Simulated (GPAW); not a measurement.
# Eigenchannels: bicyclooctanedithiol between two Au chains

The transmission of bicyclooctanedithiol between two Au chains is taken apart here into eigenchannels, independent ways through the junction (PBE in GPAW, DZP basis). They are numbered by size at each energy, so that one number can stand for different waves at different energies. Spin–orbit coupling is left out. Both spins are treated alike.

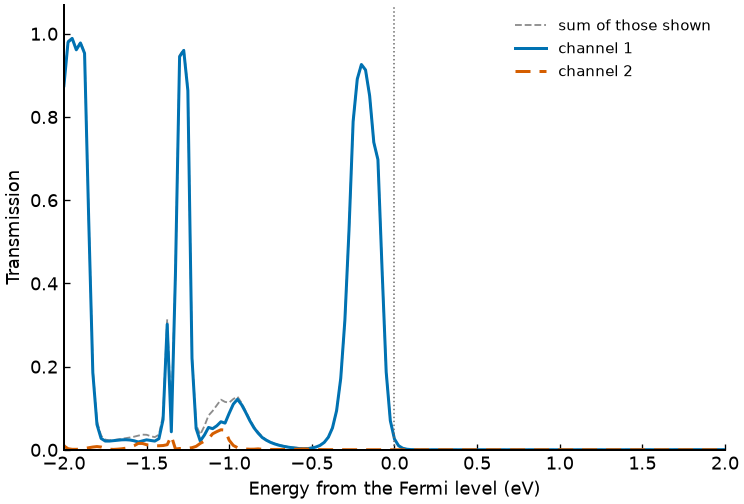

At the Fermi level channel 1, channel 2 and channel 3 pass 0.03, 0.00 and 0.00 of an electron wave for each spin; at low temperature practically all the current takes one of them.

Unless a measurement is named, the values are calculated.

Run time: 2.1 min on 1 thread of Intel Xeon 6975P-C (Granite Rapids), shared host (GPAW, transmission, PBE, LCAO, H6Au6C4S, 34 atoms, k-mesh 1×1×2, basis dzp, transverse mesh 1×1).
